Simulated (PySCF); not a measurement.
## Electronic structure of C5H10FNSi2 in real space

Input

```
{"job": {"kind": "nmr", "xc": "PBE0", "basis": "pcSseg-1"}, "charge": 0, "multiplicity": 1}
N     -3.303788     0.116494    -0.773564
C     -2.318627     0.467220    -0.077851
C     -0.873971     0.220861    -0.331022
Si    -0.403263    -1.433805     0.527489
C      1.466153    -1.619054     0.373363
C      2.323945    -0.649094     0.053577
Si     1.853488     1.133814    -0.322841
C      0.016120     1.337518     0.195777
F     -0.030424     1.326421     1.592805
H     -3.060777    -0.380059    -1.631628
H     -2.547599     0.990011     0.847012
H     -0.702614     0.119098    -1.407856
H     -1.073700    -2.520541    -0.198167
H     -0.807970    -1.408291     1.932585
H      1.855537    -2.609022     0.587843
H      3.383333    -0.883427     0.008060
H      1.944716     1.413796    -1.762176
H      2.656017     2.068565     0.467054
H     -0.386380     2.318746    -0.087922
```

Run with:

```sh
OMP_NUM_THREADS=1 python probes_run.py task.json out
```

Geometry: GFN2-xTB.

The calculation used PySCF 2.14.0, PBE0/pcSseg-1, SCF density, gas phase, non-relativistic.

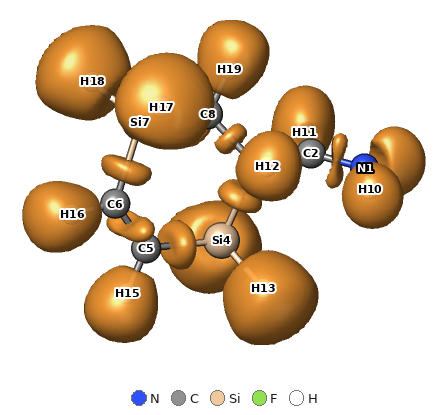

Figure 1. Isosurface of the electron localisation function at 0.85 (orange), seen at a tilt. Only the valence region is drawn (cores and ρ < 0.01 e/Å³ removed).

> What do the ELF domains correspond to?

The ELF exceeds this value in three regions between bonded C–C atoms (shared pairs), one region between bonded C–N atoms (shared pairs), four regions between bonded C–Si atoms (shared pairs), ten regions around hydrogen nuclei, one lobe on N, pointing away from the bonds (lone pairs) and one region wrapped around F (its lone pairs, merged into a ring or cap).


C–N (1.26 Å): the ELF peaks at about 0.90 between the atoms (a multiple bond). C–C (1.33 Å): the ELF peaks at about 0.90 between the atoms (a short, multiple covalent bond).

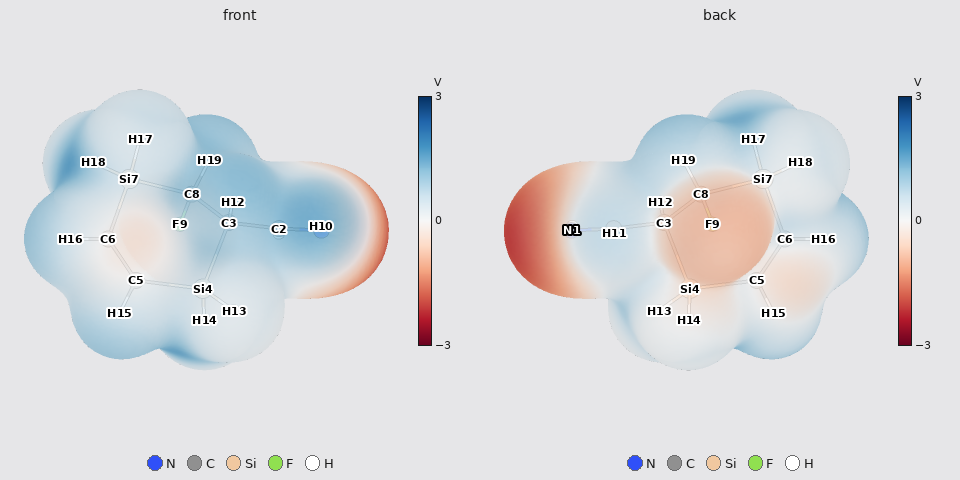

Figure 2. The electrostatic potential painted on the density surface at 0.002 e/bohr³, seen from the front and from behind; red is negative and blue positive.

> Describe the electrostatic potential map.

The most negative region (about −2.1 V, or −48 kcal/mol for a unit charge) lies over N1, the most positive (about +1.5 V, or +35 kcal/mol for a unit charge) over Si4, Si7 and H10. N1 is a likely acceptor of a hydrogen bond.

> How polar is the molecule by this calculation?

Its dipole moment is 3.37 D.

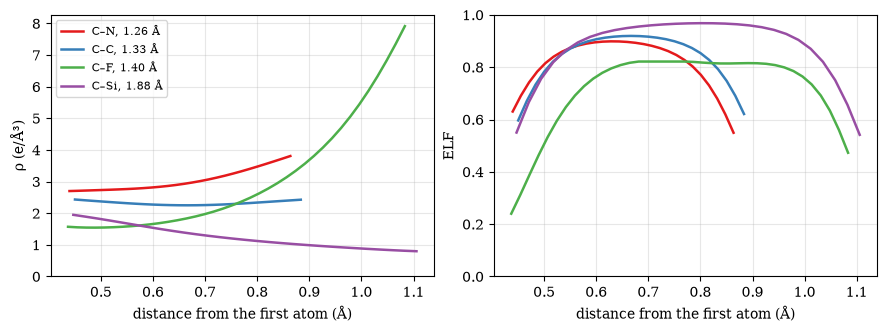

Figure 3. Electron density and ELF along straight lines between neighbouring atoms. The curves leave out the atomic cores.

> What kind of bonding do the profiles show?

C–N (1.26 Å): ρ is about 2.9 e/Å³ halfway; the ELF peaks at about 0.90 between the atoms (a short, multiple covalent bond).
C–C (1.33 Å): ρ at the midpoint is about 2.3 e/Å³; the ELF peaks at about 0.90 between the atoms; a multiple bond.
C–F (1.40 Å): ρ at the midpoint is about 2 e/Å³, with its minimum of 1.5 e/Å³ about 0.5 Å from C; the ELF peaks at about 0.80 between the atoms, as expected for a shared but strongly polarised pair.
C–Si (1.88 Å): the density is about 0.94 e/Å³ at the midpoint; the ELF peaks at about 0.95 between the atoms, as expected for localised, covalent bonding.

The PBE0/pcSseg-1 NMR shielding run behind this (19 atoms in its input) took 60 s on one thread of Arm Neoverse V1, with a peak memory of 0.95 GiB. The host was shared with other jobs.
